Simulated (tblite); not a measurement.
# C4H4F3NO: molecular dynamics

C4H4F3NO, SMILES C=C(C(N)=O)C(F)(F)F, computed with GFN2-xTB Langevin dynamics, gas phase (tblite 0.8.0).

It belongs to a series of runs on one base structure; here: H on C replaced by CF3.

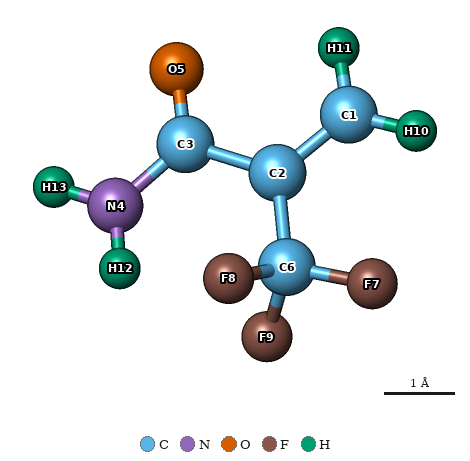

**Figure 1.** The structure as given in the input (ball-and-stick view, seen at a tilt; atoms are numbered from 1 in the order of the input).

Summary

```tsv
quantity	value
outcome	finished
mean temperature over the second half	212 K
trajectory	41 frames kept, 1000 fs
hardware	1 CPU thread, shared host
wall time	6.2 s
peak memory	0.18 GiB
```

The input
```
{"job": {"kind": "md", "xc": "GFN2-xTB", "basis": "xTB", "temperature": 200, "steps": 2000, "every": 50}, "charge": 0, "multiplicity": 1}
C     -0.873024     1.654313    -0.019029
C     -0.300420     0.456491    -0.027133
C      1.098448     0.300355     0.513823
N      1.632602    -0.936132     0.461916
O      1.692987     1.250874     0.967705
C     -1.022902    -0.746042    -0.566524
F     -2.256855    -0.467430    -0.995519
F     -0.378335    -1.310728    -1.608482
F     -1.153090    -1.725984     0.350961
H     -1.867491     1.832740    -0.390199
H     -0.315692     2.486904     0.378134
H      1.174314    -1.748444     0.090646
H      2.565069    -1.046429     0.825974
```

The first line tells a small driver script what to run in tblite; the rest is the geometry in Å.

Launch command:
```bash
OMP_NUM_THREADS=1 python <driver script> task.json out
```

Output
```
t/fs     T/K      E/eV
    0.0   166.7   -864.55454
   25.0   103.2   -864.35122
   50.0   174.5   -864.34015
   75.0   123.4   -864.38950
  100.0   132.8   -864.34617
  125.0   175.1   -864.31042
  150.0   174.7   -864.31071
  175.0   184.4   -864.31160
  200.0   176.4   -864.27813
  225.0   231.2   -864.35731
  250.0   183.2   -864.31159
  275.0   202.3   -864.31960
  300.0   158.3   -864.26307
  325.0   193.2   -864.32423
  350.0   242.6   -864.28614
  375.0   199.3   -864.23718
  400.0   220.0   -864.22501
  425.0   269.1   -864.32946
  450.0   241.6   -864.27236
  475.0   212.6   -864.21432
  500.0   372.9   -864.26962
  525.0   202.1   -864.08849
  550.0   169.0   -864.13201
  575.0   215.9   -864.17516
  600.0   296.1   -864.33882
  625.0   231.1   -864.18835
  650.0   258.4   -864.19356
  675.0   213.9   -864.21054
  700.0   222.4   -864.26273
  725.0   248.5   -864.22207
  750.0   215.6   -864.17478
  775.0   228.1   -864.21148
  800.0   188.1   -864.16104
  825.0   139.9   -864.09178
  850.0   175.6   -864.20054
  875.0   224.5   -864.30085
  900.0   151.4   -864.23658
  925.0   158.2   -864.27538
  950.0   220.8   -864.33979
  975.0   158.4   -864.24685
 1000.0   166.2   -864.13072
```

Trajectory as extended XYZ (Å, eV, eV/Å), 16 of the 41 frames kept, from step=0 to step=40
```
13
Properties=species:S:1:pos:R:3:forces:R:3 step=0 time_fs=0.0 energy=-864.55454 temperature=166.7
C    -0.8730    1.6543   -0.0190    0.0010  -0.0013  -0.0001
C    -0.3004    0.4565   -0.0271    0.0002  -0.0016  -0.0037
C     1.0984    0.3004    0.5138   -0.0052  -0.0019   0.0044
N     1.6326   -0.9361    0.4619    0.0032   0.0037   0.0031
O     1.6930    1.2509    0.9677    0.0028  -0.0059  -0.0007
C    -1.0229   -0.7460   -0.5665    0.0003  -0.0022  -0.0020
F    -2.2569   -0.4674   -0.9955    0.0006   0.0000  -0.0003
F    -0.3783   -1.3107   -1.6085    0.0009   0.0034  -0.0051
F    -1.1531   -1.7260    0.3510   -0.0061   0.0046   0.0053
H    -1.8675    1.8327   -0.3902   -0.0001  -0.0052   0.0011
H    -0.3157    2.4869    0.3781   -0.0025   0.0023  -0.0013
H     1.1743   -1.7484    0.0906    0.0002   0.0090   0.0034
H     2.5651   -1.0464    0.8260    0.0048  -0.0050  -0.0041
13
Properties=species:S:1:pos:R:3:forces:R:3 step=3 time_fs=75.0 energy=-864.38950 temperature=123.4
C    -1.0346    1.5944    0.0657    0.6031   0.2878   0.0746
C    -0.3553    0.4602   -0.0932   -0.7780   0.1981   0.0532
C     0.9985    0.3093    0.4963    0.5704   0.5603   0.3064
N     1.5214   -0.9248    0.5693   -0.3997  -0.6725  -0.4608
O     1.5601    1.2857    0.9385    0.3395   0.2009   0.0120
C    -1.0735   -0.7597   -0.5919   -0.3782   1.0725  -0.7682
F    -2.3107   -0.4325   -1.0875    0.8361  -0.6170   0.2695
F    -0.4210   -1.4362   -1.5550   -0.2080   0.0742  -0.0265
F    -1.2286   -1.5895    0.4165   -0.5854  -0.9824   0.5504
H    -2.0503    1.7275   -0.2252   -0.3479  -0.0525  -0.2477
H    -0.5427    2.4653    0.4850    0.0323  -0.2738   0.0121
H     0.9889   -1.7220    0.2452    0.4346   0.0646   0.0958
H     2.4790   -1.0678    0.8454   -0.1187   0.1398   0.1292
13
Properties=species:S:1:pos:R:3:forces:R:3 step=5 time_fs=125.0 energy=-864.31042 temperature=175.1
C    -1.0058    1.6746    0.1769   -0.1727   0.3848  -0.5789
C    -0.4004    0.4888    0.0286   -1.1311   0.4447  -0.6784
C     1.0142    0.3233    0.5107   -0.1883  -0.0804   0.3708
N     1.4329   -0.9662    0.5816    0.4552   0.4440  -0.2363
O     1.6457    1.2849    0.8981   -0.0042  -0.5819  -0.3385
C    -1.0976   -0.7182   -0.6339    0.6403   0.1663   1.6684
F    -2.2633   -0.5662   -1.1964   -0.9577   0.8978  -0.3175
F    -0.3448   -1.3034   -1.5529    0.6854  -0.2680  -0.4767
F    -1.3152   -1.6602    0.3344    0.0923  -0.1566  -0.0296
H    -2.0407    1.9205   -0.1488    0.9674  -0.4877   0.2840
H    -0.4097    2.5352    0.5295   -0.4261  -0.7822   0.0511
H     0.8879   -1.7412    0.2310    0.3304   0.1757   0.1294
H     2.4312   -1.0896    0.7071   -0.2909  -0.1566   0.1522
13
Properties=species:S:1:pos:R:3:forces:R:3 step=8 time_fs=200.0 energy=-864.27813 temperature=176.4
C    -1.0731    1.5995    0.0659    0.0254   0.5912  -0.1756
C    -0.4387    0.4309    0.0325   -0.5165  -0.0987   0.5190
C     0.9492    0.3485    0.6003    0.1305  -0.5734  -0.1524
N     1.3931   -0.9127    0.7083   -0.6205  -1.1224  -0.5522
O     1.6326    1.2754    0.9297   -0.1012   1.1121   0.1617
C    -1.1376   -0.8272   -0.5190    0.1455   1.6444  -1.3287
F    -2.2823   -0.4408   -1.1171   -0.2463  -0.1899   0.2512
F    -0.4236   -1.3375   -1.5754   -0.0536  -0.3356   0.8449
F    -1.4576   -1.7828    0.3393    0.3956  -0.0531  -0.0494
H    -2.0252    1.8146   -0.4126    0.1634  -0.3139   0.3018
H    -0.5844    2.4641    0.5309   -0.0586  -0.5173  -0.3026
H     0.8901   -1.6298    0.2115    0.1869  -0.2687   0.2035
H     2.3546   -1.1109    0.8689    0.5495   0.1251   0.2788
13
Properties=species:S:1:pos:R:3:forces:R:3 step=11 time_fs=275.0 energy=-864.31960 temperature=202.3
C    -1.1759    1.4456    0.1628   -0.8537   0.9979  -0.2883
C    -0.5399    0.3025    0.0596    0.4336  -0.8973  -0.2376
C     0.8351    0.1464    0.6374   -0.0995  -0.7573   0.1125
N     1.1804   -1.1521    0.8928   -0.7523   0.2573  -0.5744
O     1.4855    1.1175    0.9310    0.3258  -0.2730   0.0650
C    -1.2082   -0.8565   -0.6165    0.0903  -0.7796  -0.4394
F    -2.3166   -0.4575   -1.2418   -0.2958  -0.4500   0.4068
F    -0.4727   -1.4195   -1.6480   -0.2686   0.2830   1.3064
F    -1.5086   -1.8846    0.2695    0.0730   0.8735  -1.1422
H    -2.2155    1.5610   -0.1384    0.3589   0.0374  -0.0363
H    -0.6629    2.3334    0.4873    0.0339  -0.0814   0.3673
H     0.6812   -1.9898    0.6022   -0.0330   0.6750   0.0082
H     2.0591   -1.3608    1.2879    0.9872   0.1145   0.4521
13
Properties=species:S:1:pos:R:3:forces:R:3 step=13 time_fs=325.0 energy=-864.32423 temperature=193.2
C    -1.2332    1.4338    0.2075    0.8681  -1.2346   0.4283
C    -0.6417    0.2327    0.0311   -0.0021   1.0664   0.3418
C     0.7285    0.0591    0.6475    0.1887  -1.0486   0.5607
N     1.1305   -1.2305    0.8345   -0.7766  -0.5334  -0.5163
O     1.3757    0.9662    1.0998    0.0672   0.6220  -0.2624
C    -1.2808   -0.9530   -0.6414   -0.6169   0.8898  -0.3702
F    -2.4828   -0.6145   -1.2006    0.8499  -0.1724  -0.0926
F    -0.4782   -1.4772   -1.5934   -0.5053   0.1369   0.1842
F    -1.5901   -1.9362    0.1959    0.0896  -0.5443   0.3721
H    -2.2692    1.6156    0.0649   -0.4048   0.1169  -0.5344
H    -0.6440    2.2058    0.6939   -0.1189  -0.1833  -0.1320
H     0.5787   -2.0554    0.6383   -0.1018   0.3508  -0.2056
H     1.9647   -1.4852    1.3204    0.4628   0.5339   0.2262
13
Properties=species:S:1:pos:R:3:forces:R:3 step=16 time_fs=400.0 energy=-864.22501 temperature=220.0
C    -1.3804    1.2902    0.1398    1.6605   0.0150   0.7477
C    -0.7034    0.1247    0.1278   -1.2485   0.9054   0.2224
C     0.5988   -0.0332    0.7877    1.1615   0.4776   0.9796
N     1.1306   -1.2832    0.8729   -0.5558   0.9457  -0.0618
O     1.1344    0.9332    1.3180   -0.3067  -0.6676  -0.3024
C    -1.3681   -1.0462   -0.5236   -0.2600  -1.0368  -0.0927
F    -2.5281   -0.7368   -1.1330    0.5693  -0.2306   0.0579
F    -0.5183   -1.5628   -1.4319   -0.2245  -0.0232  -0.5277
F    -1.6709   -2.1535    0.2508    0.2283   1.1023  -0.0737
H    -2.3242    1.2624   -0.3131   -1.0663   0.5520  -0.3462
H    -0.9775    2.2363    0.5893   -0.3693  -1.3087  -0.5656
H     0.7457   -2.0106    0.2943    0.4552  -0.2938   0.4300
H     1.9006   -1.3416    1.5259   -0.0435  -0.4372  -0.4675
13
Properties=species:S:1:pos:R:3:forces:R:3 step=19 time_fs=475.0 energy=-864.21432 temperature=212.6
C    -1.3436    1.1348    0.3616    0.1935   1.5051   0.2456
C    -0.7037   -0.0181    0.2718   -1.6539  -0.2094  -0.6723
C     0.6248   -0.1134    0.8890    0.3113  -0.5494   0.2422
N     1.1475   -1.3535    0.9220    0.8306   0.5290   0.5786
O     1.1841    0.8148    1.4286   -0.1656   0.1333  -0.3019
C    -1.4457   -1.2206   -0.3573   -0.0992   0.6831   0.7340
F    -2.6066   -0.9320   -1.0019    0.5505   0.1624   0.7559
F    -0.6839   -1.7503   -1.2964    0.4091  -0.8159  -0.1982
F    -1.7608   -2.1598    0.5901    0.3027   0.3230  -0.7671
H    -2.3992    1.2378    0.1167    0.5030   0.2372  -0.0741
H    -0.7209    2.0157    0.7000   -1.1041  -1.0273  -0.2202
H     0.7262   -2.2149    0.6940   -0.5262  -0.5946  -0.3376
H     1.9261   -1.3740    1.5550    0.4484  -0.3765   0.0151
13
Properties=species:S:1:pos:R:3:forces:R:3 step=21 time_fs=525.0 energy=-864.08849 temperature=202.1
C    -1.4137    1.1497    0.3804    0.0635  -0.6688   0.0763
C    -0.8651   -0.0597    0.3263    0.6433   0.7656  -0.3407
C     0.5520   -0.1953    0.8703   -0.5417   1.2381  -0.0275
N     1.0683   -1.3890    0.9268   -0.3291  -3.8070  -1.3982
O     1.1899    0.7372    1.2807   -0.2035   1.4161   0.3259
C    -1.5451   -1.2301   -0.3190    1.6246   0.6403  -0.3783
F    -2.7585   -0.9351   -0.7564    0.0713  -0.4647  -0.2985
F    -0.7663   -1.8023   -1.3161   -0.7781   0.7302  -0.2003
F    -1.5687   -2.1982    0.5535   -1.0211  -1.4699   1.1882
H    -2.3660    1.3697   -0.0463   -0.2957   0.1797  -0.0167
H    -0.8608    1.8710    0.9347    0.1074   0.5952   0.0453
H     0.8034   -2.1457    0.2954   -0.5600   0.2403   0.2993
H     2.0016   -1.5892    1.1679    1.2192   0.6049   0.7253
13
Properties=species:S:1:pos:R:3:forces:R:3 step=24 time_fs=600.0 energy=-864.33882 temperature=296.1
C    -1.6295    1.0969    0.2826    1.2814  -1.7279   0.5273
C    -0.9905   -0.0979    0.2717    0.5966   0.6099   0.5278
C     0.4710   -0.2363    0.7719   -0.3843   1.3889  -0.3589
N     1.0751   -1.4317    0.9045   -1.5296  -0.0760  -0.4843
O     1.0660    0.7997    1.0104   -0.1369  -0.3028   0.0679
C    -1.6254   -1.3237   -0.3111    0.6028  -0.0812  -0.1033
F    -2.8421   -1.1349   -0.7612   -0.9318   0.2662  -0.3217
F    -0.9133   -1.8215   -1.3435    0.3040   0.1651  -0.4141
F    -1.6934   -2.3659    0.5214   -0.0638  -0.2660   0.7806
H    -2.6358    1.0885   -0.0509   -0.5238   0.5030  -0.2359
H    -1.1454    1.9638    0.7241   -0.2102  -0.3059  -0.2938
H     0.6456   -2.2828    0.5821    0.1198  -0.0701   0.0711
H     2.0532   -1.3875    1.0291    0.8758  -0.1032   0.2375
13
Properties=species:S:1:pos:R:3:forces:R:3 step=27 time_fs=675.0 energy=-864.21054 temperature=213.9
C    -1.9732    0.9305    0.4959   -0.3583   1.0460   0.7628
C    -1.1462   -0.0514    0.2646    1.4478  -1.6701  -0.4845
C     0.3944   -0.0546    0.6209   -1.1345   0.1242  -0.2607
N     0.8610   -1.2583    1.0500   -0.0672   1.4881  -0.5188
O     1.0737    0.9453    0.5777   -0.5593  -0.3951  -0.0048
C    -1.6974   -1.3495   -0.3514   -1.0056   0.3090   0.5879
F    -2.9526   -1.2475   -0.9124    0.8548   0.2283   0.8779
F    -0.9838   -1.8913   -1.2985    1.1235  -0.0962  -0.9968
F    -1.7634   -2.3323    0.5885   -0.4208   0.2195   0.1271
H    -3.0315    0.8303    0.3583   -0.1981   0.0599  -0.3032
H    -1.6386    1.8514    0.9555    0.0663  -0.1256  -0.1189
H     0.3431   -2.0894    0.8692    0.2196  -0.4887   0.1323
H     1.8641   -1.1916    1.1311    0.0318  -0.6992   0.1996
13
Properties=species:S:1:pos:R:3:forces:R:3 step=29 time_fs=725.0 energy=-864.22207 temperature=248.5
C    -1.9504    1.0042    0.5553    0.0230  -1.0278  -0.7696
C    -1.1498   -0.0262    0.2714   -0.9872  -0.2351   0.0171
C     0.3148   -0.0185    0.5784   -0.4859  -0.5892  -0.8209
N     0.7880   -1.1731    1.0950   -1.0394   0.8112  -0.3863
O     0.9354    0.9113    0.1608    1.3867   0.9434   0.1574
C    -1.6733   -1.2867   -0.3901    0.2654   0.2488  -0.1219
F    -2.8513   -1.1374   -0.9625   -0.6145   0.4995  -0.7642
F    -0.8553   -1.8527   -1.3196   -0.3095   0.4182   0.6920
F    -1.9219   -2.1998    0.5444    0.3675  -1.0135   0.7235
H    -3.0104    0.9988    0.2937    0.5237   0.1473   0.1523
H    -1.4719    1.8567    0.9638   -0.1006   0.5742   0.4100
H     0.1304   -1.7668    1.5252   -0.5825  -0.8218   0.4242
H     1.7152   -1.2788    1.3763    1.5534   0.0449   0.2865
13
Properties=species:S:1:pos:R:3:forces:R:3 step=32 time_fs=800.0 energy=-864.16104 temperature=188.1
C    -1.8971    1.0462    0.4870    0.5732  -2.2736  -0.7786
C    -1.1719   -0.0678    0.2835   -0.3590   1.0099  -0.4203
C     0.3363   -0.0641    0.5085   -1.2195  -1.9137   0.4936
N     0.6926   -1.1366    1.2538   -0.0749  -0.3140   0.6336
O     1.0487    0.6984   -0.0381    1.2906   1.4860  -0.5045
C    -1.7669   -1.2762   -0.3966    0.2436  -0.0567  -0.1168
F    -2.8387   -0.9358   -1.0960   -0.3182   0.0249  -0.5377
F    -0.9231   -1.9415   -1.2561   -0.7039   0.5460   1.0139
F    -2.2304   -2.1610    0.5145    0.4179  -0.3075  -0.0693
H    -2.9111    1.1877    0.2226   -0.6859  -0.2194  -0.1360
H    -1.4006    1.8478    0.8929    0.8696   1.6501   0.8739
H    -0.0356   -1.7369    1.6003   -0.1404  -0.0540   0.0678
H     1.5784   -1.3211    1.7066    0.1068   0.4221  -0.5194
13
Properties=species:S:1:pos:R:3:forces:R:3 step=35 time_fs=875.0 energy=-864.30085 temperature=224.5
C    -1.8255    1.0771    0.4143    0.5264  -0.7383  -0.2159
C    -1.1816   -0.0822    0.2420   -0.2655   1.3465   0.5526
C     0.3071   -0.1753    0.5060    0.1705  -0.0568   0.6275
N     0.6055   -1.2442    1.3285    1.1329   1.0412  -1.0940
O     1.0922    0.6767    0.1313   -0.6711  -1.1440   0.4088
C    -1.8795   -1.2967   -0.2612    0.4351   0.4181   0.1226
F    -2.8747   -0.9917   -1.0751   -0.5667  -0.0770  -0.3223
F    -0.9778   -1.9779   -0.9754   -0.2039  -0.9907  -0.0995
F    -2.4029   -2.0768    0.7143    0.3424  -0.1289  -0.3054
H    -2.8769    1.1964    0.2294   -0.0349   0.0386   0.0198
H    -1.2266    1.9109    0.7131   -0.0835   0.3573   0.1128
H    -0.0823   -1.9290    1.5894    0.1726  -0.0356  -0.0784
H     1.6142   -1.4539    1.3713   -0.9543  -0.0304   0.2714
13
Properties=species:S:1:pos:R:3:forces:R:3 step=37 time_fs=925.0 energy=-864.27538 temperature=158.2
C    -1.8971    1.0801    0.2932   -1.4068  -0.0374  -0.9064
C    -1.2057   -0.0352    0.2914    0.2210  -1.1760  -0.5182
C     0.2365   -0.2080    0.6479    0.8975   1.6009  -0.4589
N     0.5123   -1.3393    1.2957    0.3374  -0.5494   0.6972
O     1.0777    0.6133    0.3002   -0.8067  -0.8357   0.4343
C    -1.8529   -1.3198   -0.2262    0.7746   0.1248   0.5387
F    -2.8656   -1.0069   -1.0026   -0.3304  -0.5151  -0.8350
F    -0.9983   -2.2137   -0.8266   -0.8782   0.9827   0.1021
F    -2.3709   -2.0138    0.8076   -0.1161  -0.2294   0.2020
H    -2.9016    1.1934   -0.1517    0.5739  -0.4478   0.4291
H    -1.5220    1.9814    0.6525    0.8045   1.0778   0.5616
H    -0.2048   -1.9139    1.7071    0.0025  -0.0315  -0.0742
H     1.4548   -1.4892    1.6313   -0.0730   0.0360  -0.1722
13
Properties=species:S:1:pos:R:3:forces:R:3 step=40 time_fs=1000.0 energy=-864.13072 temperature=166.2
C    -1.6502    1.0482    0.1610   -0.7156  -0.1485  -0.6608
C    -1.0876   -0.1513    0.0600   -0.6633  -0.4264   0.6277
C     0.2623   -0.2459    0.7015    0.5292  -0.0951  -0.5666
N     0.4810   -1.4064    1.3762   -1.2235  -0.1983   0.6274
O     1.0393    0.6643    0.5260    0.3731  -0.4729   0.2690
C    -1.8710   -1.4074   -0.3214    0.0751  -0.3799   0.5327
F    -2.9233   -1.1098   -1.0947    0.5666  -0.3517  -0.1321
F    -1.1502   -2.4550   -0.8585   -0.7782   1.4854   0.2725
F    -2.4283   -1.9569    0.8120    0.3223   0.2265  -0.3732
H    -2.6525    1.2965   -0.1563    0.0155  -0.2310  -0.1084
H    -1.0737    1.8768    0.5033    0.3349   0.1961   0.2117
H    -0.3148   -1.7623    1.9448    0.9601   0.1032  -0.8723
H     1.3928   -1.6481    1.7189    0.2038   0.2926   0.1724
```

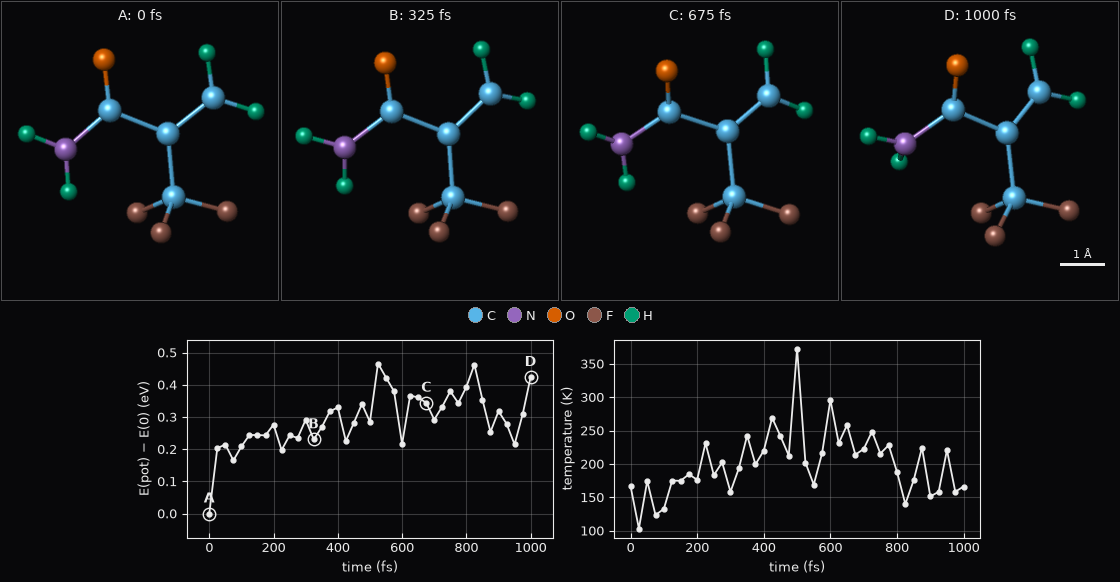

**Figure 2.** Frames of the molecular dynamics (ball-and-stick, seen at a tilt) above the curves, on which the letters mark them. The trajectory kept here has 41 frames over 1000 fs. The temperature starts at 167 K, ranges from 103 to 373 K and averages 212 K over the second half. The potential energy ends 0.424 eV above its first value. After an unweighted best fit of the last frame on the first, the root-mean-square displacement is 0.47 Å, and H12 has moved furthest (1.07 Å).

Hardware used: one thread of AMD EPYC 9R45. The machine was shared with other jobs.
